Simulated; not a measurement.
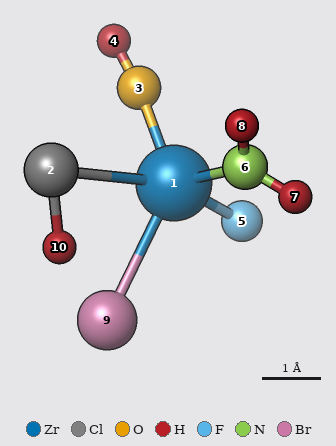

Fig. 1: The input geometry (ball-and-stick view, seen at a tilt; atoms are numbered from 1 in the order of the input). Sticks mark near contacts.

ZrNH₄BrClOF: frequency calculation

System: ZrNH₄BrClOF.
Method: RKS LDA/def2-SVP.

It belongs to a series of runs on one base structure; here: vibrations at the highest image of the band. Figures and captions count atoms from 1; the log counts them from 0 in places.

### The input
```yaml
crystal:
  periodic: [false, false, false]
  atoms:
    - { symbol: Zr, position_ang: [-0.466455, -0.041283, -0.128088] }
    - { symbol: Cl, position_ang: [0.047498, -1.149895, 2.332065] }
    - { symbol: O, position_ang: [1.425262, 0.027603, -0.263892] }
    - { symbol: H, position_ang: [2.390741, 0.032738, -0.181404] }
    - { symbol: F, position_ang: [-1.118294, 1.117719, -1.477628] }
    - { symbol: "N", position_ang: [-1.143778, -1.802343, -0.788152] }
    - { symbol: H, position_ang: [-1.969096, -1.888749, -1.398032] }
    - { symbol: H, position_ang: [-0.704076, -2.725168, -0.677606] }
    - { symbol: Br, position_ang: [-2.172427, 1.059423, 1.615135] }
    - { symbol: H, position_ang: [-1.059374, -0.242144, 2.407601] }
basis:
  gaussian: { orbitals: def2-SVP }
hamiltonian:
  xc: lda
phonons: {}
```

Machine: 4 threads of Arm Neoverse V2, 24 GiB of memory available, shared host.

Run as:
```bash
dft run input.yaml --threads 4 --pin off --max-ram 5120MiB --backend cpu --events-out ev --progress --plain --runs-dir out
```

### The program's output
```
Engine: dft, aarch64-unknown-linux-gnu
Functional definition: SPW92
  exchange = slater_x
  correlation = pw_c
1513 factors; their error is unknown
mean field evaluation 1: about -89957.8481 eV, gradient 9.4e1 eV
mean field evaluation 2: about -89788.3416 eV, gradient 2.7e2 eV
mean field evaluation 4: about -89972.6697 eV, gradient 2.8e1 eV
mean field evaluation 8: about -89974.3526 eV, gradient 5.1e-1 eV
mean field evaluation 16: about -89974.2570 eV, gradient 1.0e-3 eV
mean field -89974.25696772 eV, -3306.4929568218 hartree, gradient 6.7e-5 eV, S^2 0.000000; 0 other end points of the search recorded, 0 dependent functions left out
the calculation of the forces begins
reference -89974.25705018 eV, -3306.4929598524 hartree; 46, 46 occupied and 97, 97 virtual orbitals, 1513 factors
these checks for a lower state are left out or cut short: stability, starts, cluster_reference, orbital_swaps, neighbouring_geometries, increment
1513 factors; their error is unknown
mean field -89974.25685125 eV, -3306.4929525419 hartree, gradient 2.7e-6 eV, S^2 0.000000; 0 other end points of the search recorded, 0 dependent functions left out
[... from here on the field's lines of each further geometry are left out, up to the last ...]
the calculation of the forces begins
reference -89974.25704966 eV, -3306.4929598331 hartree; 46, 46 occupied and 97, 97 virtual orbitals, 1513 factors
these checks for a lower state are left out or cut short: stability, starts, cluster_reference, orbital_swaps, neighbouring_geometries, increment
1513 factors; their error is unknown
mean field -89974.25695230 eV, -3306.4929562551 hartree, gradient 1.1e-6 eV, S^2 0.000000; 0 other end points of the search recorded, 0 dependent functions left out
the calculation of the forces begins
reference -89974.25703476 eV, -3306.4929592856 hartree; 46, 46 occupied and 97, 97 virtual orbitals, 1513 factors
WARN: phonons: modes at or below zero, which the zero-point energy, F, S and C_V leave out: 1, the lowest at -45.55 cm⁻¹. A minimum has none, and a first-order saddle one
Total energy: -89974.25705018 eV, -3306.4929598524 hartree
Atom 0 at    -0.466455    -0.041283    -0.128088 Å, force     0.005689    -0.000843     0.000046 eV/Å
Atom 1 at     0.047498    -1.149895     2.332065 Å, force     0.000430    -0.003071     0.000390 eV/Å
Atom 2 at     1.425262     0.027603    -0.263892 Å, force    -0.002495     0.002315    -0.001830 eV/Å
Atom 3 at     2.390741     0.032738    -0.181404 Å, force     0.000284    -0.000638     0.000796 eV/Å
Atom 4 at    -1.118294     1.117719    -1.477628 Å, force    -0.001246     0.000468    -0.001583 eV/Å
Atom 5 at    -1.143778    -1.802343    -0.788152 Å, force    -0.001629     0.000565    -0.003544 eV/Å
Atom 6 at    -1.969096    -1.888749    -1.398032 Å, force     0.000653    -0.000745     0.000833 eV/Å
Atom 7 at    -0.704076    -2.725168    -0.677606 Å, force     0.000164    -0.000479     0.001444 eV/Å
Atom 8 at    -2.172427     1.059423     1.615135 Å, force     0.000303     0.000151     0.000468 eV/Å
Atom 9 at    -1.059374    -0.242144     2.407601 Å, force    -0.002153     0.002278     0.002979 eV/Å
Dipole moment:     0.430537    -0.498378    -0.053979 e Å
Vibrations: -45.55 75.59 106.58 132.84 143.92 157.88 170.29 189.71 222.61 258.98 311.77 358.47 440.29 485.48 555.46 669.32 684.72 738.01 801.67 1400.01 1624.83 3445.78 3547.37 3860.99 cm⁻¹, zero-point energy 1.263559 eV
```

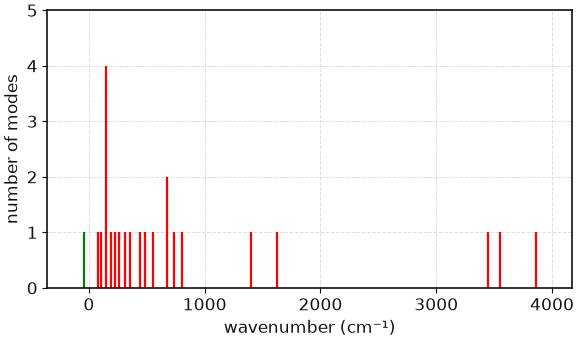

Fig. 2: Harmonic vibrational wavenumbers from the force constants; neighbouring modes closer than 18 cm⁻¹ are counted in one stick, and imaginary ones are drawn at negative wavenumbers. 24 modes from 46i to 3861 cm⁻¹, 1 imaginary beyond 8i (46i cm⁻¹): not a clean minimum; so soft a mode can be a shallow saddle, an incomplete relaxation or noise of the force constants.

### Key numbers

- outcome: converged
- total energy: −89974.2571 eV
- mean-field energy: −89974.2571 eV
- largest force (length of the vector): 0.006 eV/Å
- wall time: 46 s (CPU time 2.9 min)
- peak memory: 0.22 GiB
